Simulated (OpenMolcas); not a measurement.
**Run report: Nb⁴⁺ complex, multiconfigurational calculation**

System: Nb⁴⁺ with 6 ligands (S; octahedron, 2.63 Å), neutralised by 6 outer point charges of +1.3 e, whose field is part of the energies.
Method: state-averaged CASSCF, active space 1 electron in the shell 4d, basis ANO-RCC-VTZP on the metal and ANO-RCC-VDZP on the ligands, DKH2 scalar Hamiltonian, spin-orbit coupling by RASSI with atomic mean-field integrals (OpenMolcas).

Key numbers:

```
                                 quantity                                                                 value
                                  outcome                                                             converged
      energy of the lowest spin-free term                                                   −6211.59039 hartree
    energy of the lowest spin-orbit level                                                   −6211.59186 hartree
largest spread among components of a term                                                              0.0 cm⁻¹
                                 hardware  1 thread of Arm Neoverse V1, 24 GiB of memory available, shared host
                                wall time                                                                  31 s
                              peak memory                                                               0.4 GiB
```

Remarks:

Caveats: covalent bonds, ligand orbitals missing from the active space; bare point charges leave oxide and sulfide ligands too diffuse, field too small; distances are set from ionic radii, not optimised.

Input:
```
&GATEWAY
Coord
7

Nb 0.0 0.0 0.0
S 2.630000 0.000000 0.000000
S 0.000000 2.630000 0.000000
S -2.630000 0.000000 0.000000
S 0.000000 -2.630000 0.000000
S 0.000000 0.000000 2.630000
S 0.000000 0.000000 -2.630000
Basis=Nb.ANO-RCC-VTZP,S.ANO-RCC-VDZP
Group=XYZ
NoMove
AngMom=0.0 0.0 0.0
AMFI
RICD
XField
3 Angstrom 0
5.830000 0.000000 0.000000 1.333333
0.000000 5.830000 0.000000 1.333333
0.000000 0.000000 5.830000 1.333333
&SEWARD
&RASSCF
FileOrb=start.orb
Symmetry=1
Spin=2
nActEl=1 0 0
Inactive=36 36
Ras2=5 0
CIRoot=5 5 1
SDav=5
CIMx=300
Iter=150 100
PrWF=0.3
OrbListing=Nothing
MaxOrb=0
LevShft=1.0
>>> COPY $Project.JobIph JOB001
&RASSI
NrOfJobIphs=1 5
1 2 3 4 5
IphNames
JOB001
EJob
SpinOrbit
DIPRint=1.0
SOCoupling=1000.0
Subsets=2
Property=9
'ANGMOM' 1 'ANGMOM' 2 'ANGMOM' 3 'MLTPL  1' 1 'MLTPL  1' 2 'MLTPL  1' 3
'AMFI' 1 'AMFI' 2 'AMFI' 3
SOProperty=3
'ANGMOM' 1 'ANGMOM' 2 'ANGMOM' 3
```

The file start.orb holds starting orbitals from an earlier step. A driver script formed the levels outside the program, from RASSI's spin-orbit matrix and the active-space energies, averaged over the components of each term or state.

Command:
```bash
OMP_NUM_THREADS=1 MOLCAS_MEM=2457 MOLCAS_PROJECT=a pymolcas a.inp > a.log  # once for each step of the input, in one work folder
```

Output (extracts):
```
--- SEWARD ---
Basis set label: NB.ANO-RCC...7S6P4D2F1G.

      Electronic valence basis set:
      ------------------
      Associated Effective Charge  41.000000 au
      Associated Actual Charge     41.000000 au
      Nuclear Model: Point charge

      Shell  nPrim  nBasis  Cartesian Spherical Contaminant
         s      21       7        X
         p      18       6        X
         d      13       4                 X
         f       6       2                 X
         g       4       1                 X
                  Relativistic Douglas-Kroll-Hess integrals:
                    - DKH order of Hamiltonian: 2
                    - DKH order of Properties : 0
                  Atomic mean-field integrals
--- RASSCF ---
Wave function specifications:
      -----------------------------

      Number of closed shell electrons         144
      Number of electrons in active shells       1
      Max number of holes in RAS1 space          0
      Max nr of electrons in RAS3 space          0
      Number of inactive orbitals               72
      Number of active orbitals                  5
      Number of secondary orbitals              99
      Spin quantum number                      0.5
      State symmetry                             1
Orbital specifications:
      -----------------------

      Symmetry species                           1   2
                                                ag  au
      Frozen orbitals                            0   0
      Inactive orbitals                         36  36
      Active orbitals                            5   0
      RAS1 orbitals                              0   0
      RAS2 orbitals                              5   0
      RAS3 orbitals                              0   0
      Secondary orbitals                        49  50
      Deleted orbitals                           0   0
      Number of basis functions                 90  86
      Number of CSFs                             5
      Number of root(s) required                 5
      Iter CI   SX   CI       RASSCF       Energy    max ROT     max BLB   max BLB  Level Ln srch  Step   QN
          iter iter root      energy       change     param      element    value   shift minimum  type update
 Nr of preliminary CI iterations:   1
      Total energies have been shifted. Add                -6000.00 au
        1   1   12    0  -209.75657042    0.00E+00  -9.72E-02   18  63 2 -2.66E-01*  1.05   0.00    SX    NO
        2   1   13    0  -210.83100562   -1.07E+00* -7.00E-02   36  39 1  1.85E-01*  0.89   0.00    SX    NO
        3   1   13    0  -211.28728267   -4.56E-01* -5.40E-02   36  39 1  1.28E-01*  0.80   0.00    SX    NO
        4   1   13    0  -211.45002210   -1.63E-01* -3.07E-02   36  39 1  7.49E-02*  0.83   0.00    SX    NO
        5   1   13    0  -211.50796899   -5.79E-02* -3.32E-02   36  39 1  4.45E-02*  0.84   2.50    LS   YES
        6   1   12    0  -211.54190936   -3.39E-02*  3.73E-02   14  44 2 -3.31E-02*  0.85   1.57    QN   YES
        7   1   12    0  -211.55823586   -1.63E-02*  2.88E-02   14  44 2 -2.32E-02*  0.84   1.95    LS   YES
        8   1   12    0  -211.56315433   -4.92E-03* -2.23E-02   18  63 2  1.88E-02*  0.84   1.23    QN   YES
        9   1   11    0  -211.56824742   -5.09E-03* -2.38E-02   18  63 2  1.05E-02*  0.83   2.23    LS   YES
       10   1   11    0  -211.57042543   -2.18E-03*  1.02E-02   12  64 1 -9.11E-03*  0.82   1.15    QN   YES
        ...
       23   1    7    0  -211.57237537   -1.03E-07* -3.19E-05    3  63 1 -3.63E-05   0.82   1.59    LS   YES
       24   1    7    0  -211.57237538   -1.66E-08* -4.30E-05    8  58 2 -2.95E-05   0.82   1.00    QN   YES
       25   1    6    0  -211.57237539   -1.19E-08* -6.09E-05   14  57 1  1.31E-05   0.82   1.93    QN   YES
       26   1    6    0  -211.57237540   -5.70E-09  -1.99E-05    3  63 1  6.63E-06   0.82   1.17    QN   YES
      Convergence after 26 iterations
       27   1    6    0  -211.57237540   -8.34E-10  -1.99E-05    8  58 2  3.95E-06   0.82   1.17    QN   YES
      Natural orbitals and occupation numbers for root  1
      sym 1:  -0.000000   0.000000   0.000000   1.000000   0.000000
      Natural orbitals and occupation numbers for root  2
      sym 1:   0.000000   1.000000   0.000000   0.000000   0.000000
      Natural orbitals and occupation numbers for root  3
      sym 1:   1.000000  -0.000000  -0.000000  -0.000000  -0.000000
::    RASSCF root number  1 Total energy:  -6211.59038950
::    RASSCF root number  2 Total energy:  -6211.59038950
::    RASSCF root number  3 Total energy:  -6211.59038950
::    RASSCF root number  4 Total energy:  -6211.54535426
::    RASSCF root number  5 Total energy:  -6211.54535426
--- RASSI ---
SPIN-FREE ENERGIES:
  (Shifted by EMIN (a.u.) =      -6211.5903894982)

 SF State       Relative EMIN(au)   Rel lowest level(eV)    D:o, cm**(-1)

     1             0.0000000000        0.0000000000              0.0000
     2             0.0000000000        0.0000000000              0.0000
     3             0.0000000000        0.0000000000              0.0000
     4             0.0450352427        1.2254713839           9884.0933
     5             0.0450352427        1.2254713839           9884.0933
     Dipole printing threshold changed to   1.00000000E+00
Eigenvalues of complex Hamiltonian:
   -----------------------------------
  (Shifted by EMIN (a.u.) =      -6211.5903894982)

 SO State       Relative EMIN(au)   Rel lowest level(eV)    D:o, cm**(-1)

     1            -0.0014701067        0.0000000002              0.0000
     2            -0.0014701067        0.0000000002              0.0000
     3            -0.0014701068        0.0000000000              0.0000
     4            -0.0014701068        0.0000000000              0.0000
     5             0.0025803803        0.1102193685            888.9792
     6             0.0025803803        0.1102193685            888.9792
     7             0.0452151593        1.2703708063          10246.2316
     8             0.0452151593        1.2703708063          10246.2316
     9             0.0452151593        1.2703708066          10246.2316
    10             0.0452151593        1.2703708066          10246.2316
Weights of the five most important spin-orbit-free states for each spin-orbit state.

 SO State  Total energy (au)           Spin-free states, spin, and weights
 -------------------------------------------------------------------------------------------------------
    1        -0.001470       3 0.5  0.6587    1 0.5  0.2203    2 0.5  0.1172    5 0.5  0.0038    4 0.5  0.0001
    2        -0.001470       3 0.5  0.6587    1 0.5  0.2203    2 0.5  0.1172    5 0.5  0.0038    4 0.5  0.0001
    3        -0.001470       2 0.5  0.5469    1 0.5  0.4438    3 0.5  0.0054    4 0.5  0.0038    5 0.5  0.0001
    4        -0.001470       2 0.5  0.5469    1 0.5  0.4438    3 0.5  0.0054    4 0.5  0.0038    5 0.5  0.0001
    5         0.002580       3 0.5  0.3333    1 0.5  0.3333    2 0.5  0.3333    5 0.5  0.0000    4 0.5  0.0000
    6         0.002580       3 0.5  0.3333    1 0.5  0.3333    2 0.5  0.3333    5 0.5  0.0000    4 0.5  0.0000
    7         0.045215       5 0.5  0.9691    4 0.5  0.0270    3 0.5  0.0025    1 0.5  0.0009    2 0.5  0.0004
    8         0.045215       5 0.5  0.9691    4 0.5  0.0270    3 0.5  0.0025    1 0.5  0.0009    2 0.5  0.0004
    9         0.045215       4 0.5  0.9691    5 0.5  0.0270    2 0.5  0.0021    1 0.5  0.0017    3 0.5  0.0000
   10         0.045215       4 0.5  0.9691    5 0.5  0.0270    2 0.5  0.0021    1 0.5  0.0017    3 0.5  0.0000
 -------------------------------------------------------------------------------------------------------
```

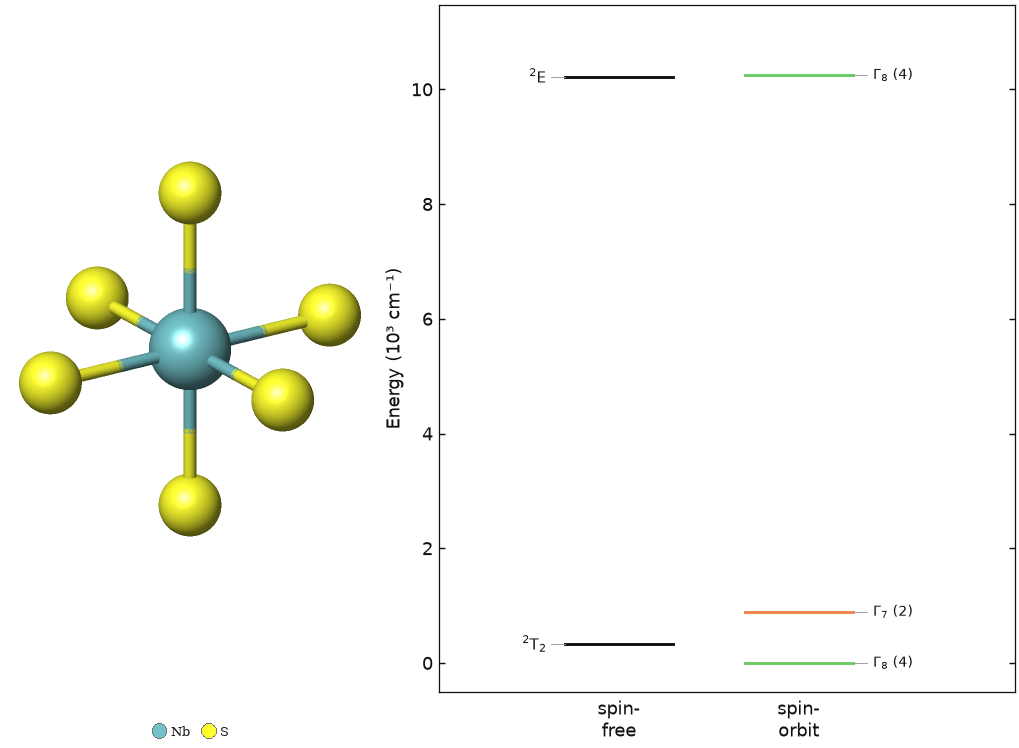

Fig. 1: Nb⁴⁺ (4d) with 6 ligands, S²⁻, at 2.63 Å (arrangement: octahedron, Oh), neutralised by outer point charges of +1.3 e, and its levels. Labels give the representation in O, Td, D4 or D3 as the site allows (double group for half-integer spin) where it could be assigned and, in brackets, the degeneracy; spin-free states, where drawn, share the zero of the spin-orbit levels. The ground level is Γ₈, 4-fold degenerate, 100 % from states of spin multiplicity 2. The next level lies at 889 cm⁻¹ (Γ₇). The lowest spin-free state is ²T₂; of the same spin there follows at 9,880 cm⁻¹ (²E) above it. A ligand-field fit to the spin-free states gives |10Dq| = 9,880 cm⁻¹. The active orbitals hold 71 to 91 % metal character (Löwdin), and the Mulliken charge of the metal is +1.86.
